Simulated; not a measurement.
# SiCl and GeCl side by side

SiCl and GeCl in single layers of one structure, both calculated with the PBEsol functional. They differ in one element alone, Si and Ge, which stand in one column of the periodic table. Each panel has its zero at its own valence-band top.

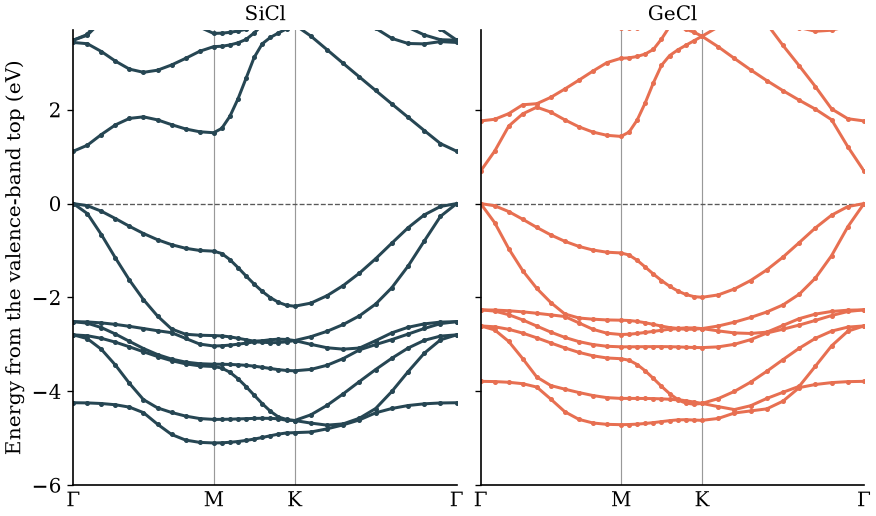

| compound | a (Å) | gap on the path (eV) | kind | valence top | conduction bottom |
| --- | --- | --- | --- | --- | --- |
| SiCl | 3.84 | 1.11 | direct | Γ | Γ |
| GeCl | 4.00 | 0.69 | direct | Γ | Γ |

From SiCl to GeCl the gap falls, from 1.11 to 0.69 eV. Both gaps are direct on this path. Spin–orbit coupling is left out, which matters most for the heaviest of them.

Wall times of the underlying runs (SCF and bands, PBEsol, 4 atoms, k-mesh 6×6×1, cutoff 420 eV), on shared hosts:

| formula | hardware | wall time |
| --- | --- | --- |
| SiCl | 8 threads of Arm Neoverse V2 | 1.4 s |
| GeCl | 8 threads of Arm Neoverse V1 | 2.6 s |
